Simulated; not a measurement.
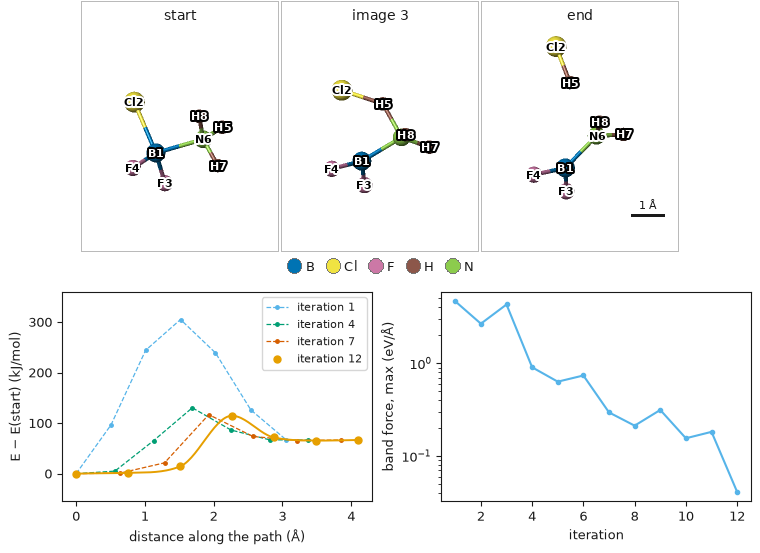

A nudged-elastic-band calculation for BNH3ClF2. Images are numbered from 0 (start) to 6 (end). The plot follows the band through its iterations. A ball-and-stick model, seen at a tilt.

Level of theory: RKS PBE0-D4/def2-SVP.

The input:
```yaml
crystal:
  periodic: [false, false, false]
  atoms:
    - {symbol: B, position_ang: [-0.179041, 0.471428, -0.635863]}
    - {symbol: Cl, position_ang: [1.270410, 0.104490, -1.721749]}
    - {symbol: F, position_ang: [-1.362628, 0.026030, -1.143630]}
    - {symbol: F, position_ang: [-0.206425, 1.757297, -0.185434]}
    - {symbol: H, position_ang: [0.124191, -1.426681, 0.455543]}
    - {symbol: N, position_ang: [0.077175, -0.444640, 0.710252]}
    - {symbol: H, position_ang: [-0.679797, -0.307502, 1.375814]}
    - {symbol: H, position_ang: [0.956215, -0.180522, 1.145068]}
basis:
  gaussian: {orbitals: def2-SVP}
hamiltonian: {xc: pbe0, dispersion: d4}
neb:
  images: 5
  climbing: true
  max_iterations: 40
  initial_path: idpp
  final_atoms:
    - {symbol: B, position_ang: [-0.743153, 0.908020, -0.006673]}
    - {symbol: Cl, position_ang: [1.907162, -1.601019, -1.492295]}
    - {symbol: F, position_ang: [-1.860415, 0.724931, -0.691583]}
    - {symbol: F, position_ang: [-0.179889, 2.105228, -0.024675]}
    - {symbol: H, position_ang: [1.087301, -0.988112, -0.694610]}
    - {symbol: N, position_ang: [-0.145871, -0.157256, 0.693046]}
    - {symbol: H, position_ang: [-0.656365, -1.008343, 0.860826]}
    - {symbol: H, position_ang: [0.591331, 0.016451, 1.355965]}
```

Command:
```bash
dft run in.yaml --threads 4 --pin off --events-out ev --progress --plain --max-ram 9574MiB
```

Question: How did the profile develop, and is the result final?

Answer: The run is converged, with reservations. The band converged in 12 iterations. The largest component of the band force went from 4.7 to 0.041 eV/Å. The climbing image converged on the top of the path. Its curvatures weren't checked. The largest force component is 0.24 eV/Å at the start and 0.26 eV/Å at the end; unless such forces sit on atoms held in place, that end is no minimum, and the barrier measured from it can be far off. The first iteration put the highest image at 305.0 kJ/mol. The highest point, image 3, lies 114.6 kJ/mol above the start and 47.9 kJ/mol above the end; the end is at +66.7 kJ/mol relative to the start.

Timing: the run behind this (8 atoms in its input) took 76 s (wall time) on 4 threads of Arm Neoverse V2. The host was shared, so the time is rough. The program was a development build.
